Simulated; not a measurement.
# W$_{2}$N$_{3}$: geometry relaxation (part 1 of 2)

W$_{2}$N$_{3}$ (5 atoms in the cell), computed with DFT, r2SCAN, plane waves, PAW, Ueff = 4 eV on W d, no spin polarisation.

The structure was built on a prototype by a generator; it need not be a known phase.

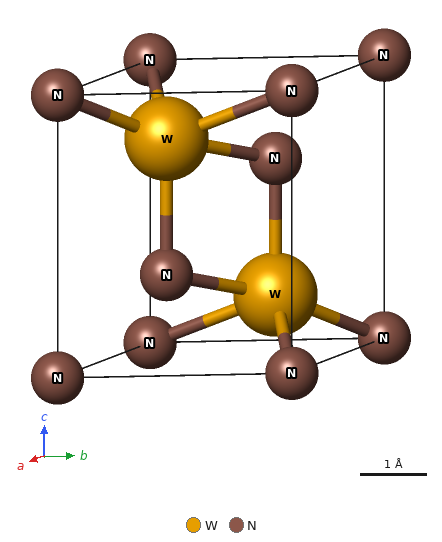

Fig. 1: The structure as given in the input (ball-and-stick view of the cell of the calculation, seen slightly off an axis). Near neighbours in the crystal (not all of them lie inside the picture): W has 8 N at 2.09 to 2.26 Å and 3 W at 2.71 Å; N has 6 W at 2.25 Å; N has 5 W at 2.09 to 2.26 Å.

Input file:
```yaml
crystal:
  lattice:
    - [3.584327282, 0.0, 0.0]
    - [-1.792163641, 3.1041184817, 0.0]
    - [0.0, 0.0, 4.3527206316]
  atoms:
    - { symbol: W, position: [0.3333333333, 0.6666666667, 0.200971203] }
    - { symbol: W, position: [0.6666666667, 0.3333333333, 0.799028797] }
    - { symbol: "N", position: [0.0, 0.0, 0.0] }
    - { symbol: "N", position: [0.3333333333, 0.6666666667, 0.6817510512] }
    - { symbol: "N", position: [0.6666666667, 0.3333333333, 0.3182489488] }
basis:
  ecutwfc: 500
kpoints:
  mp_grid: { grid: [12, 12, 10] }
hamiltonian:
  xc: r2scan
  hubbard: { sites: [{ species: W, l: d, u_eff: 4.0 }], double_counting: fll }
scf:
  occupations: { method: gaussian, width: 0.1 }
output:
  forces: true
  eigenvalues: true
  stress: true
relax:
  adjacent_minimum: "off"
  f_tol: 0.01
  max_steps: 80
  cell: { stress_tol: 0.05 }
```

Run as:
```bash
dft run input.yaml --threads 1 --pin off --max-ram 3072MiB --backend cpu --events-out ev --progress --plain --runs-dir out
```

Output:
```
W: projections on atomic orbitals take those of the free atom [Kr 4d10 4f14] 5s2 5p6 5d4 6s2, of charge +0.00 (hamiltonian.pseudopotentials.projection_atoms); the dataset's partial waves leave at most 6.5e-5 of an orbital's norm unspanned inside its sphere
N: projections on atomic orbitals take those of the free atom [He] 2s2 2p3, of charge +0.00 (hamiltonian.pseudopotentials.projection_atoms); the dataset's partial waves leave at most 9.3e-9 of an orbital's norm unspanned inside its sphere
Engine: dft, aarch64-unknown-linux-gnu
Pseudopotentials: kind: paw
Pseudopotential: W, paw, valence charge 14, recommended cutoff 500 eV (meta_gga), W.paw
Pseudopotential: N, paw, valence charge 5, recommended cutoff 500 eV (meta_gga), N.paw
Functional definition: r2SCAN
  parameter k0 = 0.174
  parameter k1 = 0.065
  parameter a1 = 4.9479
  exchange = r2scan_x(k0 = k0, k1 = k1, a1 = a1)
  correlation = r2scan_c
Crystal: 5 atoms, lattice volume = 48.429 Å³
Basis set: ecut = 500 eV, 1263 PW (Γ), exchange–correlation on 108×108×128 points (64 copies of the dense FFT grid, shifted against one another)
Bands: 27, of which v1, the nominal top of the filled ones, is band 22 counted from 1 (21 counted from 0)
Symmetry: 12 space group operations
Space group: P-3m1 (ITA 164), of the structure as read, at distance tolerance 3.6e-5 Å
k-points: 162 of 1440
Non-local potential: W, projectors of the file, l = 0: 3, l = 1: 2, l = 2: 2, l = 3: 1
Non-local potential: N, projectors of the file, l = 0: 2, l = 1: 2, l = 2: 1
PAW form: soft (Blöchl's): semilocal exchange-correlation on the pseudo side does not see the compensation charge
PAW frozen core: W, regenerated for the run's functional (the file was generated under x = pbe(κ = 0.804, μ = 0.2195149727645171), c = pbe(β = 0.06672455060314922))
PAW frozen core: N, regenerated for the run's functional (the file was generated under x = pbe(κ = 0.804, μ = 0.2195149727645171), c = pbe(β = 0.06672455060314922))
PAW one-centre angular grid: W, 590 points (default); XC on 160 Gauss nodes
PAW one-centre angular grid: N, 302 points (default); XC on 160 Gauss nodes
Initial density: superposition of atomic densities (chi_scale 0.1, normalization cell, long waves of neutral atoms under a Hubbard term (reshape's long-wave potential 0.00 eV rms, cloud 2.33 Å wide))
Initial wavefunctions: pseudopotential atomic-orbital guess
Functional: x = r2scan, c = r2scan; τ floored in thin density (d = 2e-4 eV/Å³)
SCF iter   1: F=—  HF=-21942.292306 eV  |F-HF|=—  |Δ(HF+E_count)|=         —  Δρ=1.56e-1  dr2=1.41e1  dr2_τ=1.72e0  ethr=3.10e-3  ⟨swp⟩=6.0  Hψ=19491  notcnv=0
preconditioner: auto → Kerker (q_TF=auto, 2.675 Å⁻¹)  [metal: Δε(μ)=0.005 eV  Ē_g=11.524 eV  σ=0.100 eV  W_gap=0.03  n_scr=20 (ndim 8)  ℏωp=27.7 eV  f_vac=0.000  D(μ)=1.36/eV (n_scr^D=8)]
SCF iter   2: F=—  HF=-21939.535570 eV  |F-HF|=—  |Δ(HF+E_count)|=    2.76e0  Δρ=5.07e-2  dr2=1.16e0  dr2_τ=4.85e-1  ethr=3.10e-3  ⟨swp⟩=3.8  Hψ=11242  notcnv=0  defer=180
SCF iter   3: F=—  HF=-21939.649126 eV  |F-HF|=—  |Δ(HF+E_count)|=   1.14e-1  Δρ=2.55e-2  dr2=2.60e-1  dr2_τ=1.54e-2  ethr=2.70e-3  ⟨swp⟩=2.1  Hψ=6381  notcnv=0  defer=173
SCF iter   4: F=—  HF=-21939.689585 eV  |F-HF|=—  |Δ(HF+E_count)|=   4.05e-2  Δρ=5.99e-3  dr2=3.71e-2  dr2_τ=2.18e-3  ethr=6.05e-4  ⟨swp⟩=2.2  Hψ=6683  notcnv=0  defer=174
SCF iter   5: F=—  HF=-21939.686972 eV  |F-HF|=—  |Δ(HF+E_count)|=   2.61e-3  Δρ=2.57e-3  dr2=4.11e-3  dr2_τ=4.13e-4  ethr=8.62e-5  ⟨swp⟩=2.0  Hψ=6112  notcnv=0  defer=174
SCF iter   6: F=—  HF=-21939.686732 eV  |F-HF|=—  |Δ(HF+E_count)|=   2.40e-4  Δρ=1.19e-3  dr2=7.81e-4  dr2_τ=1.19e-4  ethr=9.56e-6  ⟨swp⟩=2.0  Hψ=6398  notcnv=0  defer=174
SCF iter   7: F=—  HF=-21939.686708 eV  |F-HF|=—  |Δ(HF+E_count)|=   2.38e-5  Δρ=4.00e-4  dr2=7.82e-5  dr2_τ=7.26e-6  ethr=1.82e-6  ⟨swp⟩=2.0  Hψ=6031  notcnv=0  defer=174
SCF iter   8: F=—  HF=-21939.686732 eV  |F-HF|=—  |Δ(HF+E_count)|=   2.35e-5  Δρ=5.76e-5  dr2=1.59e-6  dr2_τ=2.34e-7  ethr=1.82e-7  ⟨swp⟩=2.2  Hψ=6967  notcnv=0  defer=174
SCF iter   9: F=-21939.686732 eV  HF=-21939.686732 eV  |F-HF|=2.34e-8  |Δ(HF+E_count)|=   3.60e-7  Δρ=1.17e-5  dr2=7.43e-8  dr2_τ=4.25e-9  ethr=2.33e-10  ⟨swp⟩=11.2  Hψ=25238  notcnv=0
SCF 1 converged in 9 iterations: F = -21939.686732 eV  dr2 = 7.43e-8
  greatest PAW one-centre occupation: 0.999 electrons in one spin orbital (limit 2), on the W atom at site 1 (counted from 0), in its partial waves of l = 0
relax step   1: F+E_penalty+E_count = -21939.68673196 eV  Δ(F+E_penalty+E_count) = +0.000e0 eV  max|allowed force component| = 3.564e-2 eV/Å  Δτ_max = 0.0000 Å  P = +1.395 GPa  Ω = 48.429 Å³  (9 SCF iters, dr2 threshold 1.00e-7 eV, accepted)
Crystal: 5 atoms, lattice volume = 48.639 Å³
Initial density: handed on by an earlier stage of this run
Initial wavefunctions: those handed on with the density
iter 1 solved again at ethr=1.30e-6 eV; its pass at ethr=3.10e-3 eV (dr2=5.61e-4 eV) is discarded
SCF iter   1: F=—  HF=-21939.686349 eV  |F-HF|=—  |Δ(HF+E_count)|=         —  Δρ=9.56e-4  dr2=4.72e-4  dr2_τ=1.72e-3  ethr=1.30e-6  ⟨swp⟩=2.0  Hψ=25518  notcnv=0
preconditioner: auto → Kerker (q_TF=auto, 2.673 Å⁻¹)  [metal: Δε(μ)=0.015 eV  Ē_g=10.113 eV  σ=0.100 eV  W_gap=0.08  n_scr=20 (ndim 8)  ℏωp=27.7 eV  f_vac=0.006  D(μ)=2.35/eV (n_scr^D=22)]
SCF iter   2: F=—  HF=-21939.687451 eV  |F-HF|=—  |Δ(HF+E_count)|=   1.10e-3  Δρ=4.59e-4  dr2=1.27e-4  dr2_τ=8.72e-6  ethr=1.10e-6  ⟨swp⟩=2.2  Hψ=7055  notcnv=0
SCF iter   3: F=—  HF=-21939.687441 eV  |F-HF|=—  |Δ(HF+E_count)|=   1.08e-5  Δρ=2.10e-4  dr2=3.24e-5  dr2_τ=1.75e-6  ethr=2.95e-7  ⟨swp⟩=2.0  Hψ=6559  notcnv=0
SCF iter   4: F=—  HF=-21939.687439 eV  |F-HF|=—  |Δ(HF+E_count)|=   1.67e-6  Δρ=1.64e-4  dr2=1.70e-5  dr2_τ=1.66e-6  ethr=7.53e-8  ⟨swp⟩=2.0  Hψ=6572  notcnv=0
SCF iter   5: F=—  HF=-21939.687437 eV  |F-HF|=—  |Δ(HF+E_count)|=   2.35e-6  Δρ=8.01e-5  dr2=4.24e-6  dr2_τ=5.47e-8  ethr=3.96e-8  ⟨swp⟩=2.2  Hψ=6609  notcnv=0
SCF iter   6: F=-21939.687436 eV  HF=-21939.687436 eV  |F-HF|=3.79e-8  |Δ(HF+E_count)|=   8.25e-7  Δρ=1.15e-5  dr2=9.37e-8  dr2_τ=1.61e-8  ethr=1.16e-9  ⟨swp⟩=4.0  Hψ=19210  notcnv=0
SCF 2 converged in 6 iterations: F = -21939.687436 eV  dr2 = 9.37e-8
relax step   2: F+E_penalty+E_count = -21939.68743568 eV  Δ(F+E_penalty+E_count) = -7.037e-4 eV  max|allowed force component| = 5.815e-3 eV/Å  Δτ_max = 0.0018 Å  P = -0.222 GPa  Ω = 48.639 Å³  energy of the carried Pulay correction = -1.501e-4 eV  (6 SCF iters, dr2 threshold 5.00e-7 eV, accepted)
Crystal: 5 atoms, lattice volume = 48.610 Å³
iter 1 solved again at ethr=2.39e-8 eV; its pass at ethr=3.10e-3 eV (dr2=1.03e-5 eV) is discarded
SCF iter   1: F=—  HF=-21939.687459 eV  |F-HF|=—  |Δ(HF+E_count)|=         —  Δρ=1.32e-4  dr2=8.48e-6  dr2_τ=3.29e-5  ethr=2.39e-8  ⟨swp⟩=2.0  Hψ=25526  notcnv=0
preconditioner: auto → Kerker (q_TF=auto, 2.673 Å⁻¹)  [metal: Δε(μ)=0.017 eV  Ē_g=10.126 eV  σ=0.100 eV  W_gap=0.09  n_scr=20 (ndim 8)  ℏωp=27.7 eV  f_vac=0.006  D(μ)=2.35/eV (n_scr^D=22)]
SCF iter   2: F=—  HF=-21939.687481 eV  |F-HF|=—  |Δ(HF+E_count)|=   2.13e-5  Δρ=6.23e-5  dr2=2.02e-6  dr2_τ=1.63e-7  ethr=1.97e-8  ⟨swp⟩=2.1  Hψ=7100  notcnv=0
SCF iter   3: F=—  HF=-21939.687480 eV  |F-HF|=—  |Δ(HF+E_count)|=   1.23e-7  Δρ=2.76e-5  dr2=4.81e-7  dr2_τ=3.44e-8  ethr=4.69e-9  ⟨swp⟩=2.0  Hψ=6575  notcnv=0
SCF iter   4: F=—  HF=-21939.687480 eV  |F-HF|=—  |Δ(HF+E_count)|=   2.81e-8  Δρ=1.86e-5  dr2=2.08e-7  dr2_τ=2.37e-8  ethr=3.71e-10  ⟨swp⟩=5.3  Hψ=16165  notcnv=0
SCF iter   5: F=-21939.687480 eV  HF=-21939.687480 eV  |F-HF|=4.71e-8  |Δ(HF+E_count)|=   2.25e-8  Δρ=1.06e-5  dr2=7.23e-8  dr2_τ=1.38e-9  ethr=3.71e-10  ⟨swp⟩=4.0  Hψ=13899  notcnv=0
SCF 3 converged in 5 iterations: F = -21939.687480 eV  dr2 = 7.23e-8
relax step   3: F+E_penalty+E_count = -21939.68748030 eV  Δ(F+E_penalty+E_count) = -4.462e-5 eV  max|allowed force component| = 4.198e-4 eV/Å  Δτ_max = 0.0002 Å  P = -0.002 GPa  Ω = 48.610 Å³  energy of the carried Pulay correction = -1.294e-4 eV  (5 SCF iters, dr2 threshold 1.59e-7 eV, accepted)
Initial wavefunctions: pseudopotential atomic-orbital guess (no wavefunctions were taken with the density)
iter 1 solved again at ethr=5.79e-8 eV; its pass at ethr=3.10e-3 eV (dr2=2.49e-5 eV) is discarded
SCF iter   1: F=—  HF=-21939.687611 eV  |F-HF|=—  |Δ(HF+E_count)|=         —  Δρ=1.71e-5  dr2=7.77e-8  dr2_τ=8.29e-8  ethr=5.79e-8  ⟨swp⟩=4.1  Hψ=32787  notcnv=0
preconditioner: auto → Kerker (q_TF=auto, 2.673 Å⁻¹)  [metal: Δε(μ)=0.017 eV  Ē_g=10.125 eV  σ=0.100 eV  W_gap=0.09  n_scr=20 (ndim 8)  ℏωp=27.7 eV  f_vac=0.006  D(μ)=2.35/eV (n_scr^D=22)]
SCF iter   2: F=—  HF=-21939.687611 eV  |F-HF|=—  |Δ(HF+E_count)|=   2.91e-7  Δρ=8.56e-6  dr2=1.81e-8  dr2_τ=4.93e-9  ethr=1.81e-10  ⟨swp⟩=2.7  Hψ=8005  notcnv=0
SCF iter   3: F=—  HF=-21939.687611 eV  |F-HF|=—  |Δ(HF+E_count)|=   1.74e-9  Δρ=2.90e-6  dr2=5.15e-9  dr2_τ=3.32e-10  ethr=4.20e-11  ⟨swp⟩=1.9  Hψ=6040  notcnv=0
SCF iter   4: F=—  HF=-21939.687611 eV  |F-HF|=—  |Δ(HF+E_count)|=  4.44e-10  Δρ=9.13e-7  dr2=5.15e-10  dr2_τ=3.91e-11  ethr=1.20e-11  ⟨swp⟩=2.1  Hψ=6048  notcnv=0
SCF iter   5: F=—  HF=-21939.687611 eV  |F-HF|=—  |Δ(HF+E_count)|=  2.55e-11  Δρ=3.63e-7  dr2=6.73e-11  dr2_τ=1.42e-11  ethr=1.20e-12  ⟨swp⟩=2.0  Hψ=6460  notcnv=0
SCF iter   6: F=-21939.687611 eV  HF=-21939.687611 eV  |F-HF|=7.28e-12  |Δ(HF+E_count)|=  1.09e-11  Δρ=9.15e-8  dr2=2.84e-12  dr2_τ=4.15e-13  ethr=1.00e-12  ⟨swp⟩=5.2  Hψ=15623  notcnv=0
SCF 4 converged in 6 iterations: F = -21939.687611 eV  dr2 = 2.84e-12
relax step   4: F+E_penalty+E_count = -21939.68761098 eV  Δ(F+E_penalty+E_count) = -1.307e-4 eV  max|allowed force component| = 4.314e-4 eV/Å  Δτ_max = 0.0000 Å  P = -0.002 GPa  Ω = 48.610 Å³  stress off target by 2.56e-2 GPa  SCF on the basis re-selected at this cell (its energy is not comparable with the rows above)  (6 SCF iters)
```

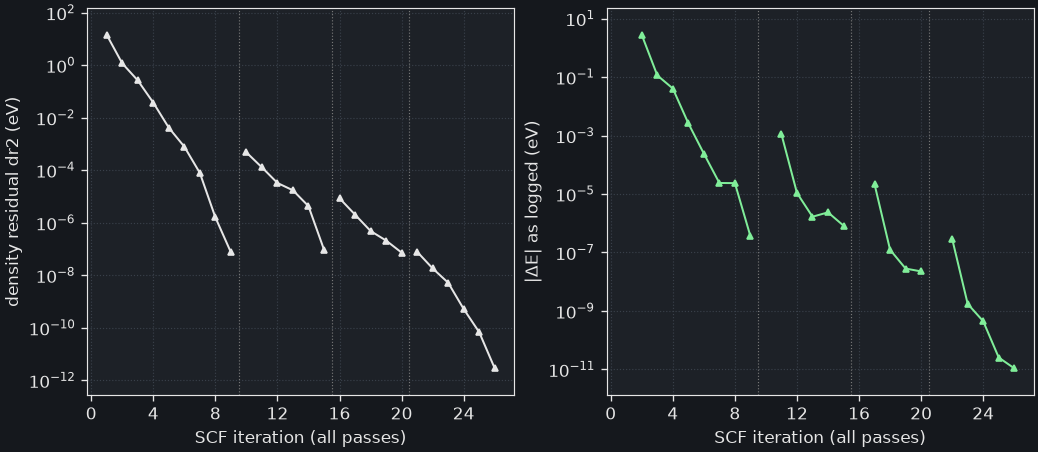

Fig. 2: Convergence of the self-consistent field: density residual dr2 and size of the energy change against the SCF iteration. The dotted lines part the SCF passes of the relaxation: geometry steps, rejected trials and re-solves on a re-selected basis. The passes take 9, 6, 5 and 6 iterations.

Time and hardware: the run behind this (5 atoms in its input) took 1.9 min (wall time) on one thread of Arm Neoverse V2, with a peak memory of 0.79 GiB. The host was shared with other jobs. The program was a development build.
